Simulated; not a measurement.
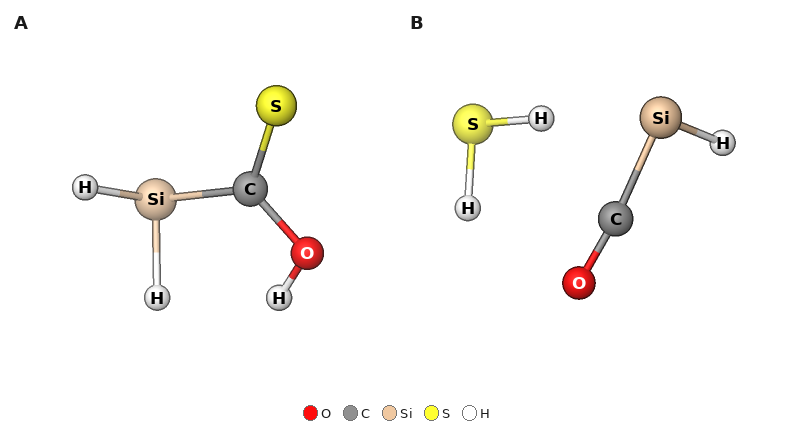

2 stationary structures of one formula. The species has charge −1 and is a spin singlet. Geometries: PBE0-D4/def2-TZVPD. Electronic energies: RHF-CCSD(T) (frozen core)/def2-TZVPPD, without zero-point energy. No frequency run is at hand to confirm each as a minimum. Each is one conformer, not always the lowest.

Rank them by energy, lowest first.

Answer. A is lowest (C1); B lies 45.9 kJ/mol above it (C1).

Cost: of two timed runs behind this (CCSD(T)/def2-TZVPPD), the shorter needed 1.9 min of wall time and the longer 2 min, on 2 threads of Arm Neoverse V2. Shared hosts; development build.
